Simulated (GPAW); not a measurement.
# Eigenchannels: Ti chain with a Ge atom on top of one atom

The transmission of a Ti chain with a Ge atom on top of one atom is taken apart here into eigenchannels, independent ways through the junction (PBE in GPAW, DZP basis). They are numbered by size at each energy, so that one number can stand for different waves at different energies. At some energies further channels pass something, which are left out here. The atoms stand where they were built, without relaxation. Both spins are treated alike.

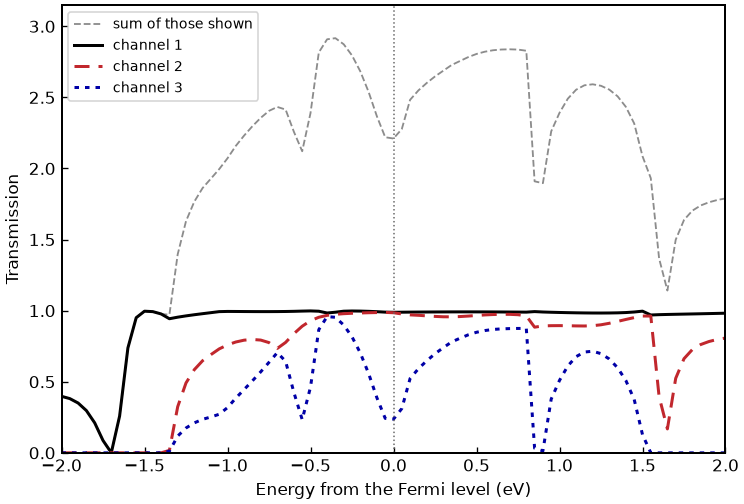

At the Fermi level channel 1, channel 2 and channel 3 pass 0.99, 0.99 and 0.24 of an electron wave for each spin. In this window channel 2 passes more than a tenth only from −1.30 eV on. The leads are straight, evenly spaced chains, which a free chain of such atoms needn't be.

Values given without a source come from calculations.

The run (GPAW, transmission, PBE, LCAO, Ti15Ge, 16 atoms, k-mesh 1×1×3, basis dzp, transverse mesh 1×1) took 4.2 min on 1 thread of Arm Neoverse V1, shared host.
